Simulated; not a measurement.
# Blue phosphorene 3 layers from above and from the side

Blue phosphorene 3 layers; a = 3.249 Å in the plane. The picture shows the structure after relaxing cell and atoms with PBE with D3(BJ) dispersion.

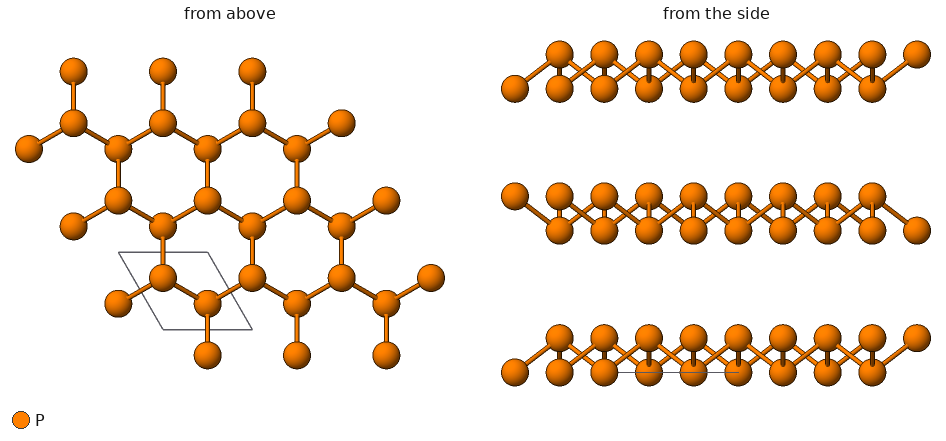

Three layers lie on one another. The gap between them, from the highest nuclei of one to the lowest of the next, measures 3.91 Å, and no bonds cross it. Atoms on its two sides lie straight above one another. Around each P lie three P, 2.25 Å away.

Cost of the run (cell relaxation, PBE-D3(BJ), P, 6 atoms, k-mesh 12×12×1, cutoff 420 eV): 1.9 min of wall time on 2 threads of AMD EPYC (Zen 3), shared host.
